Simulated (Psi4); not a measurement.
**[O2]− (superoxide): UB97-D/6-311++G(3df,3pd) (density fitting)**

Aim: a structure relaxation of [O2]− (superoxide). 

Program for the calculation: Psi4 1.11.

### 1 The molecule

[O2]− has 2 atoms, charge -1, and is taken as a doublet. SMILES: `[O][O-]`. The shape is that of a GFN2-xTB optimisation. The run starts from this shape.

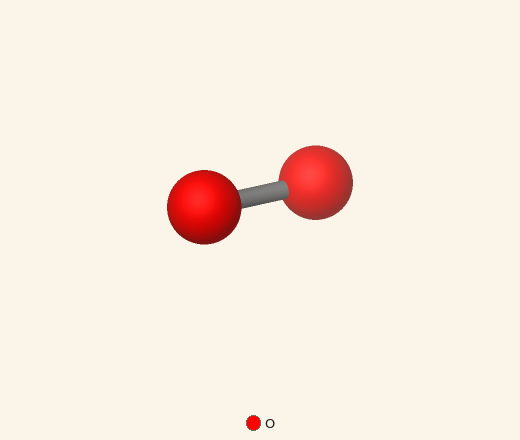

The structure, seen from a chosen angle (oxygen red).

### 2 A geometry optimisation at UB97-D/6-311++G(3df,3pd) (density fitting)

File job.dat:

```
memory 1600 mb

molecule m {
  -1 2
  O      0.00000000     0.00000000     0.00000000
  O      0.00000000     0.00000000     2.53502980
  units bohr
}

set {
  basis         6-311++G(3df,3pd)
  reference     uks
  scf_type      df
  geom_maxiter  50
  g_convergence nwchem_loose
}

energy_value, wavefunction = opt('b97-d', return_wfn=True)
```

Run with:

```
$ psi4 -n 1 job.dat job.out
```

job.out:

```text
Psi4 1.11 release

gradient() will perform analytic gradient computation.

   => Loading Basis Set <=

    Name: 6-311++G(3DF,3PD)
    Role: ORBITAL
    Keyword: BASIS

   => B97-D: Empirical Dispersion <=

        s6 =       1.250000
    alpha6 =      20.000000
       sr6 =       1.100000

         ---------------------------------------------------------
                                   SCF
                              UKS Reference
                        1 Threads,   1525 MiB Core
         ---------------------------------------------------------

  ==> Geometry <==

    Molecular point group: d2h
    Full point group: D_inf_h

    Geometry (in Bohr), charge = -1, multiplicity = 2:

       Center              X                  Y                   Z               Mass
    ------------   -----------------  -----------------  -----------------  -----------------
         O            0.000000000000     0.000000000000    -1.267514900000    15.994914619570
         O            0.000000000000     0.000000000000     1.267514900000    15.994914619570

  Running in d2h symmetry.

  Rotational constants: A = ************  B =      1.17132  C =      1.17132 [cm^-1]
  Rotational constants: A = ************  B =  35115.33900  C =  35115.33900 [MHz]
  Nuclear repulsion =   25.246251543078504

  Charge       = -1
  Multiplicity = 2
  Electrons    = 17
  Nalpha       = 9
  Nbeta        = 8

  ==> Algorithm <==

  SCF Algorithm Type is DF.
  DIIS enabled.
  MOM disabled.
  Fractional occupation disabled.
  Guess Type is SAD.
  Energy threshold   = 1.00e-08
  Density threshold  = 1.00e-08
  Integral threshold = 1.00e-12

  ==> Primary Basis <==

  Basis Set: 6-311++G(3DF,3PD)
    Blend: 6-311++G(3DF,3PD)
    Number of shells: 26
    Number of basis functions: 78
    Number of Cartesian functions: 90
    Spherical Harmonics?: true
    Max angular momentum: 3

  ==> DFT Potential <==

   => LibXC <=

    Version 7.1.2

   => Composite Functional: B97-D <=

    B97-D GGA Exchange-Correlation Functional

    Deriv               =              1
    GGA                 =           TRUE
    Meta                =          FALSE

    Exchange Hybrid     =          FALSE
    MP2 Hybrid          =          FALSE

   => Exchange-Correlation Functionals <=

    1.0000       Becke 97-D

   => LibXC Density Thresholds  <==

    XC_GGA_XC_B97_D:  1.00E-14

   => Molecular Quadrature <=

    Radial Scheme          =       TREUTLER
    Pruning Scheme         =           NONE
    Nuclear Scheme         =       TREUTLER

    Blocking Scheme        =         OCTREE
    BS radius alpha        =              1
    Pruning alpha          =              1
    Radial Points          =             75
    Spherical Points       =            302
    Total Points           =          44184
    Total Blocks           =            400
    Max Points             =            256
    Max Functions          =             78
    Weights Tolerance      =       1.00E-15

   => Loading Basis Set <=

    Name: (6-311++G(3DF,3PD) AUX)
    Role: JKFIT
    Keyword: DF_BASIS_SCF

  ==> Integral Setup <==

  DFHelper Memory: AOs need 0.011 GiB; user supplied 1.029 GiB.
  SCF_SUBTYPE=INCORE selected. In-core MEM_DF algorithm will be used.
  Using in-core AOs.

  ==> MemDFJK: Density-Fitted J/K Matrices <==

    J tasked:                   Yes
    K tasked:                    No
    wK tasked:                   No
    Memory [MiB]:              1053
    Algorithm:                 Core
    Schwarz Cutoff:           1E-12
    Mask sparsity (%):       0.0000
    Fitting Condition:        1E-10

   => Auxiliary Basis Set <=

  Basis Set: (6-311++G(3DF,3PD) AUX)
    Blend: AUG-CC-PVTZ-JKFIT
    Number of shells: 60
    Number of basis functions: 208
    Number of Cartesian functions: 262
    Spherical Harmonics?: true
    Max angular momentum: 4

  Cached 100.0% of DFT collocation blocks in 0.089 [GiB].

  Minimum eigenvalue in the overlap matrix is 1.6970735436E-03.
  Reciprocal condition number of the overlap matrix is 4.0966317221E-04.
    Using symmetric orthogonalization.

  ==> Pre-Iterations <==

  SCF Guess: Superposition of Atomic Densities via on-the-fly atomic UHF (no occupation information).

   -------------------------
    Irrep   Nso     Nmo
   -------------------------
     Ag        17      17
     B1g        4       4
     B2g        9       9
     B3g        9       9
     Au         4       4
     B1u       17      17
     B2u        9       9
     B3u        9       9
   -------------------------
    Total      78      78
   -------------------------

  ==> Iterations <==

                           Total Energy        Delta E     RMS |[F,P]|

   @DF-UKS iter SAD:  -149.79989887537999   -1.49800e+02   0.00000e+00
   @DF-UKS iter   1:  -150.13455361594396   -3.34655e-01   2.08487e-02 DIIS/ADIIS
   @DF-UKS iter   2:  -149.24131391205563    8.93240e-01   5.04606e-02 DIIS/ADIIS
   @DF-UKS iter   3:  -150.30396070002053   -1.06265e+00   5.56305e-03 DIIS/ADIIS
   @DF-UKS iter   4:  -150.31285791929267   -8.89722e-03   5.31946e-04 DIIS/ADIIS
   @DF-UKS iter   5:  -150.31295454795304   -9.66287e-05   1.72284e-04 DIIS/ADIIS
   @DF-UKS iter   6:  -150.31296485080188   -1.03028e-05   2.67621e-05 DIIS
   @DF-UKS iter   7:  -150.31296515273604   -3.01934e-07   3.03053e-06 DIIS
   @DF-UKS iter   8:  -150.31296515773803   -5.00199e-09   4.08636e-07 DIIS
   @DF-UKS iter   9:  -150.31296515781452   -7.64828e-11   1.94607e-08 DIIS
   @DF-UKS iter  10:  -150.31296515781474   -2.27374e-13   4.00158e-09 DIIS
  Energy and wave function converged.

  ==> Post-Iterations <==

[... 6 lines left out ...]
   @S^2 Expected:                7.500000000E-01
[... 1 line left out ...]
   @S   Expected:                5.000000000E-01
[... 34 lines left out ...]
    Final Occupation by Irrep:
[... 10 lines left out ...]
    Nuclear Repulsion Energy =             25.2462515430785039
[... 1 line left out ...]
    Two-Electron Energy =                 104.2850716002059954
[... 1 line left out ...]
    Empirical Dispersion Energy =          -0.0000025860880643
[... 1 line left out ...]
    Total Energy =                       -150.3129651578147445
[... 24 lines left out ...]
 Dipole Y            :          0.0000000            0.0000000            0.0000000
[... 71 lines left out ...]
    Weights Tolerance      =       1.00E-15
[... 35 lines left out ...]
	Measures of convergence in internal coordinates in au.
[... 6 lines left out ...]
	  Convergence Criteria              o    4.50e-03 *    3.00e-03 *    5.40e-03 *    3.60e-03 *~
[... 103 lines left out ...]
   @DF-UKS iter   0:  -150.30449909640257   -1.50304e+02   6.78887e-04
[... 1 line left out ...]
   @DF-UKS iter   2:  -150.31304493602357   -2.74398e-06   1.74626e-04 DIIS/ADIIS
[... 1 line left out ...]
   @DF-UKS iter   4:  -150.31305524820451   -1.20393e-06   4.80749e-06 DIIS
[... 1 line left out ...]
   @DF-UKS iter   6:  -150.31305525801378   -5.88329e-12   6.29199e-09 DIIS
[... 9 lines left out ...]
   @Spin Contamination Metric:   5.495729152E-03
[... 1 line left out ...]
   @S^2 Observed:                7.554957292E-01
[... 1 line left out ...]
   @S   Observed:                5.000000000E-01
[... 8 lines left out ...]
  @DF-UKS Final Energy:  -150.31305525801378
[... 4 lines left out ...]
    One-Electron Energy =                -262.3406441905852375
[... 1 line left out ...]
    DFT Exchange-Correlation Energy =     -17.1962492324394276
[... 1 line left out ...]
    VV10 Nonlocal Energy =                  0.0000000000000000
[... 24 lines left out ...]
 Dipole X            :          0.0000000            0.0000000            0.0000000
[... 1 line left out ...]
 Dipole Z            :          0.0000000            0.0000000            0.0000000
[... 73 lines left out ...]
	                                 ==> Convergence Check <==
[... 6 lines left out ...]
	   Step    Total Energy     Delta E     Max Force     RMS Force      Max Disp      RMS Disp
[... 65 lines left out ...]
                           Total Energy        Delta E     RMS |[F,P]|
[... 2 lines left out ...]
   @DF-UKS iter   1:  -150.31306265685123   -3.80588e-03   8.82568e-05 DIIS
[... 1 line left out ...]
   @DF-UKS iter   3:  -150.31306500866481   -1.72100e-06   2.50897e-05 DIIS
[... 1 line left out ...]
   @DF-UKS iter   5:  -150.31306523618900   -1.85437e-09   5.21747e-08 DIIS
[... 1 line left out ...]
  Energy and wave function converged.
[... 8 lines left out ...]
   @Spin Contamination Metric:   5.508502919E-03
   @S^2 Expected:                7.500000000E-01
   @S^2 Observed:                7.555085029E-01
   @S   Expected:                5.000000000E-01
   @S   Observed:                5.000000000E-01

    Orbital Energies [Eh]
    ---------------------

    Alpha Occupied:

       1B1u  -18.500189     1Ag   -18.500142     2Ag    -0.727233
       2B1u   -0.412654     3Ag    -0.115243     1B2u   -0.094394
       1B3u   -0.059742     1B3g    0.078303     1B2g    0.115321

    Alpha Virtual:

       3B1u    0.267920     4Ag     0.297440     2B2u    0.341518
       2B3u    0.345966     2B2g    0.397448     2B3g    0.397765
       5Ag     0.403746     4B1u    0.405105     5B1u    0.519024
[... 19 lines of this table left out ...]
      16B1u   15.554735    17Ag    49.898437    17B1u   50.147666

    Beta Occupied:

       1B1u  -18.491624     1Ag   -18.491592     2Ag    -0.698445
       2B1u   -0.375759     3Ag    -0.094725     1B3u   -0.044525
       1B2u   -0.037074     1B2g    0.133942

    Beta Virtual:

       1B3g    0.146766     3B1u    0.273262     4Ag     0.299883
       2B2u    0.351146     2B3u    0.353374     2B2g    0.402859
       2B3g    0.403064     5Ag     0.407860     4B1u    0.428098
[... 19 lines of this table left out ...]
       9B3g   14.744432    16B1u   15.601976    17Ag    49.920064
      17B1u   50.168998

    Final Occupation by Irrep:
             Ag   B1g   B2g   B3g    Au   B1u   B2u   B3u
    DOCC [     3,    0,    1,    0,    0,    2,    1,    1 ]
    SOCC [     0,    0,    0,    1,    0,    0,    0,    0 ]
    NA   [     3,    0,    1,    1,    0,    2,    1,    1 ]
    NB   [     3,    0,    1,    0,    0,    2,    1,    1 ]

  @DF-UKS Final Energy:  -150.31306523619020

   => Energetics <=

    Nuclear Repulsion Energy =             25.0227542251976551
    One-Electron Energy =                -262.2049002610290245
    Two-Electron Energy =                 104.0631520233640117
    DFT Exchange-Correlation Energy =     -17.1940685430375417
    Empirical Dispersion Energy =          -0.0000026806853111
    VV10 Nonlocal Energy =                  0.0000000000000000
    Total Energy =                       -150.3130652361901980

  UHF NO Occupations:
  HONO-2 :    1B2g 1.9996743
  HONO-1 :    1B2u 1.9982495
  HONO-0 :    1B3g 1.0000000
  LUNO+0 :    2B2u 0.0017505
  LUNO+1 :    2B2g 0.0003257
  LUNO+2 :    4 Ag 0.0002499
  LUNO+3 :    3B1u 0.0002326

Computation Completed

Properties will be evaluated at   0.000000,   0.000000,   0.000000 [a0]

Properties computed using the SCF density matrix

 Multipole Moments:

 ------------------------------------------------------------------------------------
     Multipole            Electronic (a.u.)      Nuclear  (a.u.)        Total (a.u.)
 ------------------------------------------------------------------------------------

 L = 1.  Multiply by 2.5417464519 to convert [e a0] to [Debye]
 Dipole X            :          0.0000000            0.0000000            0.0000000
 Dipole Y            :          0.0000000            0.0000000            0.0000000
 Dipole Z            :          0.0000000            0.0000000            0.0000000
 Magnitude           :                                                    0.0000000

 ------------------------------------------------------------------------------------

	total time  =          1 seconds =       0.02 minutes

         ------------------------------------------------------------
                                   SCF GRAD
         ------------------------------------------------------------

  ==> Geometry <==

    Molecular point group: d2h
    Full point group: D_inf_h

    Geometry (in Bohr), charge = -1, multiplicity = 2:

       Center              X                  Y                   Z               Mass
    ------------   -----------------  -----------------  -----------------  -----------------
         O            0.000000000000     0.000000000000    -1.278836043067    15.994914619570
         O            0.000000000000     0.000000000000     1.278836043067    15.994914619570

  Nuclear repulsion =   25.022754225197655

   => Molecular Quadrature <=

    Radial Scheme          =       TREUTLER
    Pruning Scheme         =           NONE
    Nuclear Scheme         =       TREUTLER

    Blocking Scheme        =         OCTREE
    BS radius alpha        =              1
    Pruning alpha          =              1
    Radial Points          =             75
    Spherical Points       =            302
    Total Points           =          44184
    Total Blocks           =            400
    Max Points             =            256
    Max Functions          =             78
    Weights Tolerance      =       1.00E-15

  -Total Gradient:
     Atom            X                  Y                   Z
    ------   -----------------  -----------------  -----------------
       1        0.000000000000     0.000000000000     0.000100015665
       2        0.000000000000     0.000000000000    -0.000100015665

	total time  =          1 seconds =       0.02 minutes

    			-----------------------------------------

    			 OPTKING 3.0: for geometry optimizations

    			        with contributions from

    			-----------------------------------------

	                            ===> Fragment 1 <==

	 Z (Atomic Numbers)          Masses                          Geom
	       8.000000            15.994915          0.00000000  0.00000000 -1.27883604
	       8.000000            15.994915          0.00000000  0.00000000  1.27883604

	 - Coordinate -           - BOHR/RAD -       - ANG/DEG -
	 R(1,2)           =         2.557672           1.353462

	        --- Internal Coordinate Step in ANG or DEG, aJ/ANG or AJ/DEG ---
	-------------------------------------------------------------------------------
	           Coordinate      Previous         Force          Change          New
	           ----------      --------        ------          ------        ------
	               R(1,2)       1.35346        0.00082        0.00014       1.35360
	-------------------------------------------------------------------------------

	                                 ==> Convergence Check <==

	Measures of convergence in internal coordinates in au.

	Criteria marked as inactive (o), active & met (*), and active & unmet ( ).

	----------------------------------------------------------------------------------------------
	   Step    Total Energy     Delta E     Max Force     RMS Force      Max Disp      RMS Disp
	----------------------------------------------------------------------------------------------
	  Convergence Criteria              o    4.50e-03 *    3.00e-03 *    5.40e-03 *    3.60e-03 *
	----------------------------------------------------------------------------------------------
	     3    -150.31306524   -9.98e-06 o    1.00e-04 *    1.00e-04 *    2.58e-04 *    2.58e-04 *  ~
	----------------------------------------------------------------------------------------------

Next Geometry in Ang
	Fragment 1 (Ang)

	    O   0.0000000000   0.0000000000  -0.6767992118
	    O   0.0000000000   0.0000000000   0.6767992118

    Final optimized geometry and variables:
    Molecular point group: d2h
    Full point group: D_inf_h

    Geometry (in Bohr), charge = -1, multiplicity = 2:

    O            0.000000000000     0.000000000000    -1.278836043067
    O            0.000000000000     0.000000000000     1.278836043067

    Psi4 run time: 0:00:09.57

[set-up sections that repeat, and orbital energies of the middle runs, are left out above]
```

The script printed:

```text
Optimizer: Optimization complete!
```

Wall time 11 s (1 thread of Intel Xeon Platinum 8259CL at 2.50GHz (Skylake/Cascade Lake), shared host); peak memory 0.33 GiB.

Steps, from the record of the run:

```
step  energy from the first frame kept (eV)  largest force (eV/Å)
   0                                 0.0000                0.4561
   1                                -0.0025                0.1420
   2                                -0.0027                0.0051
```

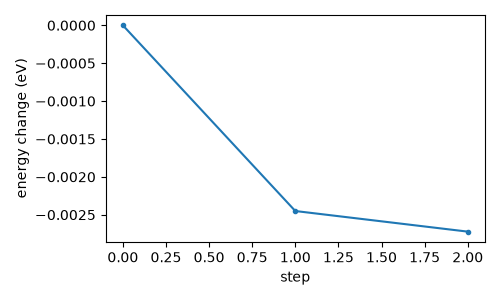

Energy along the run.

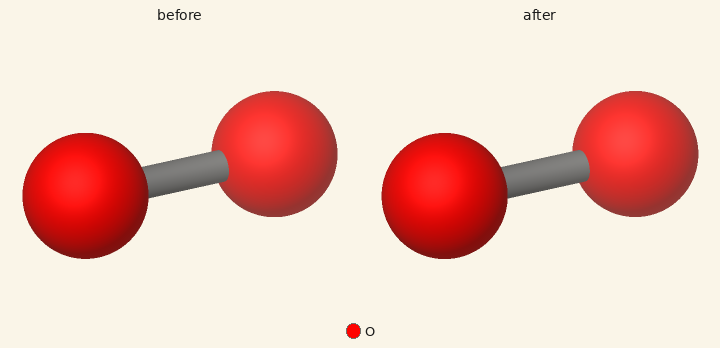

Before and after, at one scale.

After the run. Bond lengths: O1–O2 1.353 Å.

### 3 What came out

At UB97-D/6-311++G(3df,3pd) (density fitting):

| quantity | value |
| --- | --- |
| total energy at the end | -150.31307 Eh |
| HOMO energy (highest over α and β) | 3.64 eV |
| LUMO energy (lowest over α and β) | 3.99 eV |
| bond length | 1.353 Å |
| dispersion energy | -0.01 kJ/mol |
| ⟨S²⟩ | 0.756 |

In words: At the final geometry: Bond lengths: O1–O2 1.353 Å. The HOMO of this anion lies above zero, so its frontier levels hang on the basis. The optimisation took 3 steps and changed the energy by -0.003 eV. The HOMO lies at positive energy, 3.64 eV, as semi-local functionals often give for anions: either the electron is unbound or self-interaction and a compact basis push the level up; values depend on the basis.
